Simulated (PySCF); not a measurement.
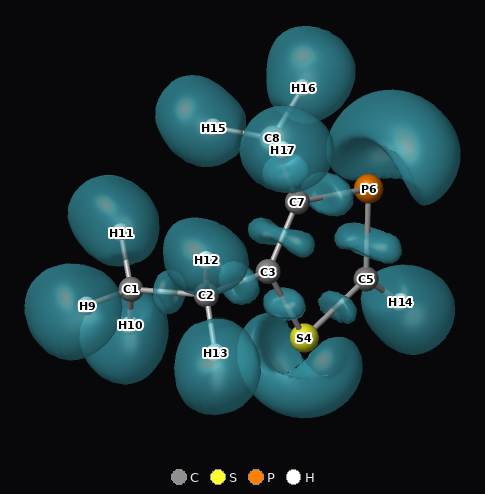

*C6H9PS (SMILES CCc1scpc1C). Isosurface of the ELF at 0.85 (cyan), seen at a tilt. Core shells and regions of very low density are left out.*

Geometry: GFN2-xTB.

Computed with PySCF, wB97X-D/def2-SVPD, SCF density, gas phase.

```xyz
17

C    -2.1959   -0.2245    0.2036
C    -1.1064   -0.3036   -0.8679
C     0.1138    0.4524   -0.4470
S     0.1480    2.1524   -0.7722
C     1.6707    2.4221   -0.0378
P     2.4821    1.0950    0.6496
C     1.1899   -0.0511    0.2152
C     1.3191   -1.5042    0.5683
H    -3.0714   -0.7898   -0.1063
H    -2.4892    0.8103    0.3651
H    -1.8364   -0.6294    1.1466
H    -0.8450   -1.3475   -1.0504
H    -1.4906    0.1200   -1.7982
H     2.0400    3.4321   -0.0505
H     0.4950   -1.8274    1.2027
H     2.2522   -1.6743    1.1004
H     1.3171   -2.1203   -0.3310
```

> Where are the electrons localised?

The ELF exceeds this value in four regions between bonded C–C atoms (shared pairs), two regions between bonded C–P atoms (shared pairs), two regions between bonded C–S atoms (shared pairs), nine regions around hydrogen nuclei, one lobe on P, pointing away from the bonds (lone pairs) and one lobe on S, pointing away from the bonds (lone pairs, which may merge into one lobe). Profiles from the grid: C–C (1.36 Å): the ELF peaks at about 0.95 between the atoms; a covalent bond. C–P (1.70 Å): the ELF peaks at about 0.95 between the atoms: localised, covalent bonding.

The TDDFT wB97X-D/def2-SVPD run behind this (17 atoms in its input) needed 82 s on one thread of Arm Neoverse V1, with a peak memory of 1.1 GiB. The host was shared, so the time is rough.
